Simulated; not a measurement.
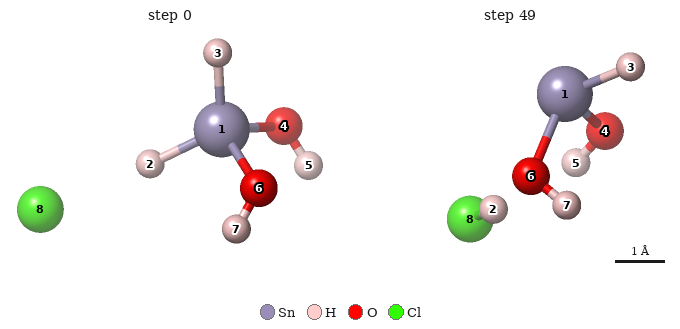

The structure of SnH$_{4}$O$_{2}$Cl (multiplicity 2) before (left) and after (right) a relaxation, at one scale.

Style: ball-and-stick. Shown from a free direction.

The run was meant to prepare an end point of a later path (reaction) calculation, from a guessed geometry; whether the relaxed structure still is that end point isn't judged here.

The calculation used UKS B3LYP-D4/def2-SVP.

The input:
```yaml
crystal:
  periodic: [false, false, false]
  atoms:
    - { symbol: Sn, position_ang: [0.056887, -0.004144, -0.028395] }
    - { symbol: H, position_ang: [-0.038134, 0.027969, 1.707159] }
    - { symbol: H, position_ang: [1.614407, 0.033837, -0.727213] }
    - { symbol: O, position_ang: [-0.919799, 1.570256, -0.752568] }
    - { symbol: H, position_ang: [-1.863391, 1.390067, -0.875999] }
    - { symbol: O, position_ang: [-0.909967, -1.632291, -0.647784] }
    - { symbol: H, position_ang: [-1.402444, -2.053468, 0.070766] }
    - { symbol: Cl, position_ang: [-0.001961, -0.028626, 4.263833] }
magnetization:
  spin_polarized: true
  initial_magnetization: 1
basis:
  gaussian: { orbitals: def2-SVP }
hamiltonian:
  xc: b3lyp
  dispersion: d4
relax:
  f_tol: 0.03
  max_steps: 50
```

Launched with:
```bash
dft run input.yaml --threads 4 --pin off --max-ram 5120MiB --backend cpu --events-out ev --progress --plain --runs-dir out
```

### Summarise the run.

The relaxation stopped without meeting its thresholds, so the last structure isn't shown to be converged. It used up its limit of 50 steps. Over 44 accepted moves (49 points after the start) the energy falls by 166.2 kJ/mol. Largest force component: 0.35 eV/Å at the start, 0.38 eV/Å at the end. The line search rejected the trial steps at points 9, 13, 25, 29, 40 of the run, counted from 0. The atom that moves furthest after the best rigid fit is Cl8 (1.89 Å). Largest moves by element: Cl 1.89 Å, H 1.61 Å, O 1.46 Å, Sn 0.75 Å. Some distances before and after: H2–Cl8 2.558 → 1.352 Å, Sn1–H2 1.738 → 2.832 Å, Sn1–O6 1.992 → 2.071 Å, Sn1–H3 1.708 → 1.762 Å. New bonds form, among them: H2–Cl8 (2.56 → 1.35 Å). Bonds break, among them: Sn1–H2 (1.74 → 2.83 Å). Among the angles between lasting bonds that change: O4–Sn1–O6 107.2° → 101.5°, H3–Sn1–O6 109.5° → 106.0°, Sn1–O4–H5 112.2° → 109.7°. Among other motions, groups turn about Sn1–O6 by about 170°. The run took 3.3 min on 4 threads of AMD EPYC 7R43 64-Core Processor (Zen 3) (shared host), peak memory 0.33 GiB.

Limits of the set-up: the start holds two separate molecules, 2.6 Å apart at their closest, whose relative position is a soft coordinate.
